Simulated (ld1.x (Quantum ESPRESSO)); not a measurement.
# Pseudopotential generation for cadmium: ultrasoft, LDA (PW92), part 2 of 2

Task: generate the file, and judge it by its errors in other configurations, its logarithmic derivatives, its ghosts and its cutoff.

ld1.x (Quantum ESPRESSO) 7.5; LDA (PW92), scalar-relativistic. Step numbers count through all parts.

## 3. Configuration tests

Contents of Cd.test.in:

```
 &input
   title='Cd', zed=48., rel=1, dft='PW', iswitch=2,
   config='[Kr] 4d10 4f-2 5s2 5p0'
 /
 &test
   file_pseudo='Cd.UPF', nconf=10,
   configts(1)='4s2 4p6 4d10 5s2 5p0',
   configts(2)='4s2 4p6 4d10 5s1 5p0',
   configts(3)='4s2 4p6 4d10 5s0 5p0',
   configts(4)='4s2 4p6 4d9 5s0 5p0',
   configts(5)='4s2 4p5 4d10 5s2 5p0',
   configts(6)='4s2 4p6 4d9 5s2 5p1',
   configts(7)='4s2 4p6 4d10 5s0 5p1',
   configts(8)='4s2 4p6 4d9 5s2 5p0',
   configts(9)='4s2 4p6 4d10 5s1 5p0', lsdts(9)=1,
   configts(10)='4s2 4p6 4d9 5s0 5p0', lsdts(10)=1
 /
```

Command:

```
$ ld1.x < Cd.test.in > Cd.test.out
```

Cd.test.out, the pseudopotential blocks:

```text
     ---------------------- Testing the pseudopotential ----------------------

     Cd
     scalar relativistic calculation

     atomic number is 48.00   valence charge is 20.00
     dft =PW   lsd =0 sic =0 latt =0  beta=0.20 tr2=1.0E-14
     mesh =1239 r(mesh) =  99.86297 xmin = -7.00 dx = 0.01250

     n l     nl             e AE (Ry)        e PS (Ry)    De AE-PS (Ry)
     1 0     4S   1( 2.00)       -7.77944       -7.77930       -0.00015
     2 1     4P   1( 6.00)       -4.92359       -4.92346       -0.00013
     3 2     4D   1(10.00)       -0.87453       -0.87443       -0.00010
     2 0     5S   1( 2.00)       -0.43769       -0.43766       -0.00003
     3 1     5P   1( 0.00)       -0.09743       -0.09742       -0.00001

     eps = 4.6E-15  iter =  8

     Etot =  -11179.222207 Ry,   -5589.611104 Ha, -152101.066704 eV
     Etotps =  -336.770777 Ry,    -168.385388 Ha,   -4581.999839 eV

     Ekin =      97.079611 Ry,      48.539806 Ha,    1320.835400 eV
     Encl =    -699.524139 Ry,    -349.762069 Ha,   -9517.510764 eV
     Ehrt =     291.435016 Ry,     145.717508 Ha,    3965.175387 eV
     Ecxc =     -29.856241 Ry,     -14.928120 Ha,    -406.214850 eV
     Epseu=       4.094976 Ry,       2.047488 Ha,      55.714989 eV

     ---------------------- End of pseudopotential test ----------------------

     ---------------------- Testing the pseudopotential ----------------------

     Cd
     scalar relativistic calculation

     atomic number is 48.00   valence charge is 20.00
     dft =PW   lsd =0 sic =0 latt =0  beta=0.20 tr2=1.0E-14
     mesh =1239 r(mesh) =  99.86297 xmin = -7.00 dx = 0.01250

     n l     nl             e AE (Ry)        e PS (Ry)    De AE-PS (Ry)
     1 0     4S   1( 2.00)       -8.43466       -8.43575        0.00109
     2 1     4P   1( 6.00)       -5.57972       -5.58086        0.00113
     3 2     4D   1(10.00)       -1.52490       -1.52569        0.00079
     2 0     5S   1( 1.00)       -0.98867       -0.98880        0.00012
     3 1     5P   1( 0.00)       -0.55934       -0.55958        0.00024

     eps = 6.0E-16  iter = 14

     Etot =  -11178.515017 Ry,   -5589.257509 Ha, -152091.444898 eV
     Etotps =  -336.063370 Ry,    -168.031685 Ha,   -4572.375083 eV
     dEtot_ae =       0.707190 Ry
     dEtot_ps =       0.707407 Ry,   Delta E=      -0.000217 Ry

     Ekin =      96.094999 Ry,      48.047499 Ha,    1307.439062 eV
     Encl =    -686.455161 Ry,    -343.227580 Ha,   -9339.698261 eV
     Ehrt =     278.707233 Ry,     139.353617 Ha,    3792.005085 eV
     Ecxc =     -29.403131 Ry,     -14.701566 Ha,    -400.049980 eV
     Epseu=       4.992690 Ry,       2.496345 Ha,      67.929013 eV

     ---------------------- End of pseudopotential test ----------------------

     ---------------------- Testing the pseudopotential ----------------------

     Cd
     scalar relativistic calculation

     atomic number is 48.00   valence charge is 20.00
     dft =PW   lsd =0 sic =0 latt =0  beta=0.20 tr2=1.0E-14
     mesh =1239 r(mesh) =  99.86297 xmin = -7.00 dx = 0.01250

     n l     nl             e AE (Ry)        e PS (Ry)    De AE-PS (Ry)
     1 0     4S   1( 2.00)       -9.17699       -9.17822        0.00123
     2 1     4P   1( 6.00)       -6.32260       -6.32410        0.00149
     3 2     4D   1(10.00)       -2.25716       -2.25819        0.00103
     2 0     5S   1( 0.00)       -1.59135       -1.59121       -0.00014
     3 1     5P   1( 0.00)       -1.08191       -1.08274        0.00082

     eps = 2.9E-15  iter = 17

     Etot =  -11177.227755 Ry,   -5588.613878 Ha, -152073.930805 eV
     Etotps =  -334.775763 Ry,    -167.387881 Ha,   -4554.856291 eV
     dEtot_ae =       1.994452 Ry
     dEtot_ps =       1.995014 Ry,   Delta E=      -0.000562 Ry

     Ekin =      94.310001 Ry,      47.155001 Ha,    1283.152937 eV
     Encl =    -671.677546 Ry,    -335.838773 Ha,   -9138.638567 eV
     Ehrt =     264.990711 Ry,     132.495356 Ha,    3605.382297 eV
     Ecxc =     -28.913156 Ry,     -14.456578 Ha,    -393.383525 eV
     Epseu=       6.514227 Ry,       3.257113 Ha,      88.630567 eV

     ---------------------- End of pseudopotential test ----------------------

     ---------------------- Testing the pseudopotential ----------------------

     Cd
     scalar relativistic calculation

     atomic number is 48.00   valence charge is 20.00
     dft =PW   lsd =0 sic =0 latt =0  beta=0.20 tr2=1.0E-14
     mesh =1239 r(mesh) =  99.86297 xmin = -7.00 dx = 0.01250

     n l     nl             e AE (Ry)        e PS (Ry)    De AE-PS (Ry)
     1 0     4S   1( 2.00)      -10.39467      -10.39485        0.00018
     2 1     4P   1( 6.00)       -7.52294       -7.52492        0.00198
     3 2     4D   1( 9.00)       -3.38539       -3.38729        0.00190
     2 0     5S   1( 0.00)       -2.39472       -2.39068       -0.00404
     3 1     5P   1( 0.00)       -1.78761       -1.79369        0.00608  !

     eps = 4.1E-15  iter = 14

     Etot =  -11174.415625 Ry,   -5587.207812 Ha, -152035.669818 eV
     Etotps =  -331.961567 Ry,    -165.980783 Ha,   -4516.567204 eV
     dEtot_ae =       4.806582 Ry
     dEtot_ps =       4.809210 Ry,   Delta E=      -0.002627 Ry

     Ekin =      92.348954 Ry,      46.174477 Ha,    1256.471528 eV
     Encl =    -646.767854 Ry,    -323.383927 Ha,   -8799.724944 eV
     Ehrt =     244.247373 Ry,     122.123687 Ha,    3323.154805 eV
     Ecxc =     -27.675228 Ry,     -13.837614 Ha,    -376.540655 eV
     Epseu=       5.885188 Ry,       2.942594 Ha,      80.072062 eV

     ---------------------- End of pseudopotential test ----------------------

     ---------------------- Testing the pseudopotential ----------------------

     Cd
     scalar relativistic calculation

     atomic number is 48.00   valence charge is 20.00
     dft =PW   lsd =0 sic =0 latt =0  beta=0.20 tr2=1.0E-14
     mesh =1239 r(mesh) =  99.86297 xmin = -7.00 dx = 0.01250

     n l     nl             e AE (Ry)        e PS (Ry)    De AE-PS (Ry)
     1 0     4S   1( 2.00)       -8.90272       -8.90745        0.00472
     2 1     4P   1( 5.00)       -6.02238       -6.03012        0.00774  !
     3 2     4D   1(10.00)       -1.88385       -1.89314        0.00930  !
     2 0     5S   1( 2.00)       -1.10718       -1.10834        0.00116
     3 1     5P   1( 0.00)       -0.63533       -0.64003        0.00470

     eps = 1.2E-15  iter = 16

     Etot =  -11173.766479 Ry,   -5586.883239 Ha, -152026.837739 eV
     Etotps =  -331.309172 Ry,    -165.654586 Ha,   -4507.690928 eV
     dEtot_ae =       5.455728 Ry
     dEtot_ps =       5.461604 Ry,   Delta E=      -0.005876 Ry

     Ekin =      99.579823 Ry,      49.789912 Ha,    1354.852515 eV
     Encl =    -676.062858 Ry,    -338.031429 Ha,   -9198.303774 eV
     Ehrt =     271.183348 Ry,     135.591674 Ha,    3689.637416 eV
     Ecxc =     -28.599189 Ry,     -14.299594 Ha,    -389.111785 eV
     Epseu=       2.589703 Ry,       1.294851 Ha,      35.234700 eV

     ---------------------- End of pseudopotential test ----------------------

     ---------------------- Testing the pseudopotential ----------------------

     Cd
     scalar relativistic calculation

     atomic number is 48.00   valence charge is 20.00
     dft =PW   lsd =0 sic =0 latt =0  beta=0.20 tr2=1.0E-14
     mesh =1239 r(mesh) =  99.86297 xmin = -7.00 dx = 0.01250

     n l     nl             e AE (Ry)        e PS (Ry)    De AE-PS (Ry)
     1 0     4S   1( 2.00)       -8.25481       -8.25749        0.00268
     2 1     4P   1( 6.00)       -5.38473       -5.38795        0.00321
     3 2     4D   1( 9.00)       -1.27583       -1.27876        0.00293
     2 0     5S   1( 2.00)       -0.60699       -0.60693       -0.00006
     3 1     5P   1( 1.00)       -0.19840       -0.19912        0.00072

     eps = 6.3E-15  iter = 16

     Etot =  -11178.295876 Ry,   -5589.147938 Ha, -152088.463323 eV
     Etotps =  -335.843254 Ry,    -167.921627 Ha,   -4569.380253 eV
     dEtot_ae =       0.926331 Ry
     dEtot_ps =       0.927522 Ry,   Delta E=      -0.001191 Ry

     Ekin =      98.997247 Ry,      49.498624 Ha,    1346.926166 eV
     Encl =    -689.456088 Ry,    -344.728044 Ha,   -9380.527953 eV
     Ehrt =     283.242977 Ry,     141.621489 Ha,    3853.717024 eV
     Ecxc =     -29.168029 Ry,     -14.584015 Ha,    -396.851252 eV
     Epseu=       0.540638 Ry,       0.270319 Ha,       7.355761 eV

     ---------------------- End of pseudopotential test ----------------------

     ---------------------- Testing the pseudopotential ----------------------

     Cd
     scalar relativistic calculation

     atomic number is 48.00   valence charge is 20.00
     dft =PW   lsd =0 sic =0 latt =0  beta=0.20 tr2=1.0E-14
     mesh =1239 r(mesh) =  99.86297 xmin = -7.00 dx = 0.01250

     n l     nl             e AE (Ry)        e PS (Ry)    De AE-PS (Ry)
     1 0     4S   1( 2.00)       -8.55335       -8.55279       -0.00056
     2 1     4P   1( 6.00)       -5.69843       -5.69790       -0.00052
     3 2     4D   1(10.00)       -1.63855       -1.63820       -0.00035
     2 0     5S   1( 0.00)       -1.06412       -1.06392       -0.00020
     3 1     5P   1( 1.00)       -0.62382       -0.62369       -0.00013

     eps = 4.3E-15  iter = 12

     Etot =  -11178.080848 Ry,   -5589.040424 Ha, -152085.537718 eV
     Etotps =  -335.629272 Ry,    -167.814636 Ha,   -4566.468883 eV
     dEtot_ae =       1.141359 Ry
     dEtot_ps =       1.141504 Ry,   Delta E=      -0.000145 Ry

     Ekin =      97.420834 Ry,      48.710417 Ha,    1325.477972 eV
     Encl =    -684.155811 Ry,    -342.077906 Ha,   -9308.414018 eV
     Ehrt =     276.538354 Ry,     138.269177 Ha,    3762.495982 eV
     Ecxc =     -29.277899 Ry,     -14.638949 Ha,    -398.346104 eV
     Epseu=       3.845250 Ry,       1.922625 Ha,      52.317285 eV

     ---------------------- End of pseudopotential test ----------------------

     ---------------------- Testing the pseudopotential ----------------------

     Cd
     scalar relativistic calculation

     atomic number is 48.00   valence charge is 20.00
     dft =PW   lsd =0 sic =0 latt =0  beta=0.20 tr2=1.0E-14
     mesh =1239 r(mesh) =  99.86297 xmin = -7.00 dx = 0.01250

     n l     nl             e AE (Ry)        e PS (Ry)    De AE-PS (Ry)
     1 0     4S   1( 2.00)       -8.80025       -8.80759        0.00733  !
     2 1     4P   1( 6.00)       -5.93037       -5.93830        0.00793  !
     3 2     4D   1( 9.00)       -1.81938       -1.82595        0.00657  !
     2 0     5S   1( 2.00)       -1.09880       -1.09980        0.00100
     3 1     5P   1( 0.00)       -0.63185       -0.63459        0.00274

     eps = 8.8E-15  iter = 12

     Etot =  -11177.888230 Ry,   -5588.944115 Ha, -152082.917016 eV
     Etotps =  -335.433912 Ry,    -167.716956 Ha,   -4563.810867 eV
     dEtot_ae =       1.333978 Ry
     dEtot_ps =       1.336865 Ry,   Delta E=      -0.002887 Ry

     Ekin =      96.894051 Ry,      48.447026 Ha,    1318.310724 eV
     Encl =    -678.448537 Ry,    -339.224269 Ha,   -9230.762597 eV
     Ehrt =     272.607730 Ry,     136.303865 Ha,    3709.017122 eV
     Ecxc =     -28.796564 Ry,     -14.398282 Ha,    -391.797206 eV
     Epseu=       2.309408 Ry,       1.154704 Ha,      31.421091 eV

     ---------------------- End of pseudopotential test ----------------------

     ---------------------- Testing the pseudopotential ----------------------

     Cd
     scalar relativistic calculation

     atomic number is 48.00   valence charge is 20.00
     dft =PW   lsd =1 sic =0 latt =0  beta=0.20 tr2=1.0E-14
     mesh =1239 r(mesh) =  99.86297 xmin = -7.00 dx = 0.01250

     n l     nl             e AE (Ry)        e PS (Ry)    De AE-PS (Ry)
     1 0     4S   1( 1.00)       -8.43358       -8.43528        0.00170
     2 1     4P   1( 3.00)       -5.57950       -5.58097        0.00147
     3 2     4D   1( 5.00)       -1.53062       -1.53220        0.00157
     2 0     5S   1( 1.00)       -1.01441       -1.01425       -0.00016
     3 1     5P   1( 0.00)       -0.58205       -0.58132       -0.00073
     1 0     4S   2( 1.00)       -8.43082       -8.43015       -0.00067
     2 1     4P   2( 3.00)       -5.57513       -5.57528        0.00015
     3 2     4D   2( 5.00)       -1.51420       -1.51391       -0.00029
     2 0     5S   2( 0.00)       -0.95378       -0.95422        0.00044
     3 1     5P   2( 0.00)       -0.52721       -0.52860        0.00139

     eps = 6.3E-15  iter = 31

     Etot =  -11178.529981 Ry,   -5589.264990 Ha, -152091.648486 eV
     Etotps =  -336.078186 Ry,    -168.039093 Ha,   -4572.576662 eV
     dEtot_ae =       0.692226 Ry
     dEtot_ps =       0.692591 Ry,   Delta E=      -0.000364 Ry

     Ekin =      96.086093 Ry,      48.043047 Ha,    1307.317895 eV
     Encl =    -686.515484 Ry,    -343.257742 Ha,   -9340.519002 eV
     Ehrt =     278.753427 Ry,     139.376714 Ha,    3792.633591 eV
     Ecxc =     -29.422313 Ry,     -14.711157 Ha,    -400.310963 eV
     Epseu=       5.020091 Ry,       2.510045 Ha,      68.301817 eV

     ---------------------- End of pseudopotential test ----------------------

     ---------------------- Testing the pseudopotential ----------------------

     Cd
     scalar relativistic calculation

     atomic number is 48.00   valence charge is 20.00
     dft =PW   lsd =1 sic =0 latt =0  beta=0.20 tr2=1.0E-14
     mesh =1239 r(mesh) =  99.86297 xmin = -7.00 dx = 0.01250

     n l     nl             e AE (Ry)        e PS (Ry)    De AE-PS (Ry)
     1 0     4S   1( 1.00)      -10.42186      -10.42480        0.00294
     2 1     4P   1( 3.00)       -7.55041       -7.55433        0.00391
     3 2     4D   1( 5.00)       -3.41122       -3.41674        0.00553  !
     2 0     5S   1( 0.00)       -2.40618       -2.40221       -0.00397
     3 1     5P   1( 0.00)       -1.79575       -1.79590        0.00015
     1 0     4S   2( 1.00)      -10.36524      -10.34914       -0.01610  !
     2 1     4P   2( 3.00)       -7.49326       -7.49041       -0.00285
     3 2     4D   2( 4.00)       -3.35756       -3.35599       -0.00157
     2 0     5S   2( 0.00)       -2.38234       -2.37871       -0.00363
     3 1     5P   2( 0.00)       -1.77880       -1.80036        0.02156  !

     eps = 4.6E-15  iter = 31

     Etot =  -11174.429032 Ry,   -5587.214516 Ha, -152035.852241 eV
     Etotps =  -331.978462 Ry,    -165.989231 Ha,   -4516.797073 eV
     dEtot_ae =       4.793175 Ry
     dEtot_ps =       4.792315 Ry,   Delta E=       0.000860 Ry

     Ekin =      92.132906 Ry,      46.066453 Ha,    1253.532050 eV
     Encl =    -646.826926 Ry,    -323.413463 Ha,   -8800.528662 eV
     Ehrt =     244.276882 Ry,     122.138441 Ha,    3323.556296 eV
     Ecxc =     -27.683362 Ry,     -13.841681 Ha,    -376.651325 eV
     Epseu=       6.122038 Ry,       3.061019 Ha,      83.294569 eV

     ---------------------- End of pseudopotential test ----------------------
```

Excitation and ionisation energies from 4s2 4p6 4d10 5s2 5p0, with the error of the potential. Spin-polarised rows fill open shells by Hund's rule and count from the unpolarised reference.

| valence configuration | charge | ΔE all-electron (eV) | error AE − PS (meV) |
| --- | --- | --- | --- |
| 4s2 4p6 4d10 5s1 5p0 | +1 | 9.622 | -3.0 |
| 4s2 4p6 4d10 5s0 5p0 | +2 | 27.136 | -7.6 |
| 4s2 4p6 4d9 5s0 5p0 | +3 | 65.397 | -36 |
| 4s2 4p5 4d10 5s2 5p0 | +1 | 74.229 | -80 |
| 4s2 4p6 4d9 5s2 5p1 | 0 | 12.603 | -16 |
| 4s2 4p6 4d10 5s0 5p1 | +1 | 15.529 | -2.0 |
| 4s2 4p6 4d9 5s2 5p0 | +1 | 18.150 | -39 |
| 4s2 4p6 4d10 5s1 5p0 (spin-polarised) | +1 | 9.418 | -5.0 |
| 4s2 4p6 4d9 5s0 5p0 (spin-polarised) | +3 | 65.214 | +12 |

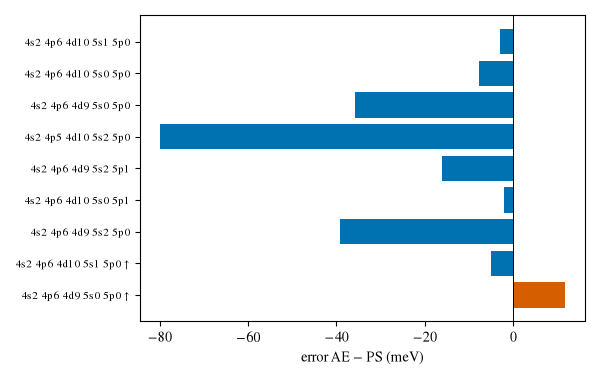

Error of the potential in each test configuration; ↑ marks spin-polarised tests.

## 4. Logarithmic derivatives

Taken from the files of the generation run. The phase is arctan(r·u′/u) with u = r·R, unwrapped, with energies in Ry. A pole is an energy at which the radial function vanishes at the test radius. The pseudo phase is shifted by a multiple of π to meet the all-electron one at the reference energy. Levels narrower than the energy grid can be missing from the poles. Left out: s, where the overlap operator is not positive , so their phases aren't trusted. The last column is the largest difference on the grid between −1 and +1 Ry.

```tsv
channel	radius (bohr)	reference (Ry)	poles AE	poles PS	window around the reference with phases within 0.05 rad (Ry)	largest difference near zero (rad)
p	1.84	-0.10	-4.58	-4.58	below 1.8	0.003
d	1.84	-0.87	0.13	0.13	below 4.7	0.000
f	1.84	0.30	none	none	the whole range	0.000
```

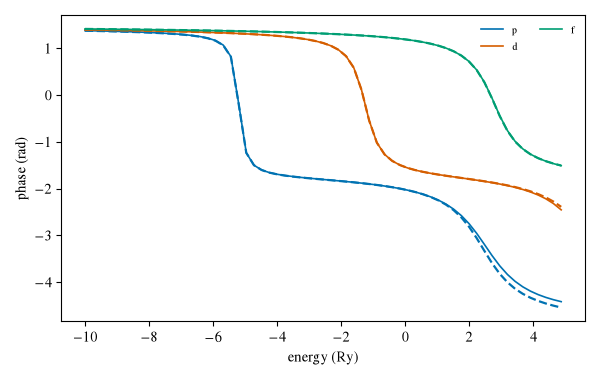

Phases by channel: all-electron solid, pseudo dashed.

## 5. Plane-wave convergence, by spherical Bessel functions

A separate test, outside the generator: the pseudo-atom's Hamiltonian at the reference potential is diagonalised in spherical Bessel functions j_l(qr) that vanish at 20 bohr, with q² up to the cutoff.

No cutoffs are read. The overlap operator is not positive in s (lowest eigenvalue -10.005), so the test is not defined there. The ghost test is not conclusive.

## 6. Summary of results

This closing draws on all 2 parts.

| quantity | value |
| --- | --- |
| cutoffs | not determined |
| bound ghosts | not determined |
| largest test error (AE − PS), unpolarised tests | -80 meV, for 4s2 4p5 4d10 5s2 5p0 |
| largest phase difference near zero energy, channels read | 0.003 rad |
| lowest eigenvalue of the overlap (Bessel basis) | -10.005 (s) |
| density cutoff estimated by the generator | 274 Ry |

The overlap operator is not positive definite in s, so a plane-wave run would break down once the basis is large enough. By total energies transferability is fair: the largest error is 80 meV on 74.2 eV, for 4s2 4p5 4d10 5s2 5p0. That test lies far up in energy; among those under 40 eV, nearer to bonding, the largest error is 39 meV. No cutoffs are read. Ghosts could not be judged. Near zero energy the phases of the channels with partial waves that could be evaluated agree within 0.003 rad. All of this concerns the isolated atom, not yet a solid.

Timing: the run behind this took 2.3 s on one thread of Arm Neoverse V2. The machine was shared, so the time is rough.
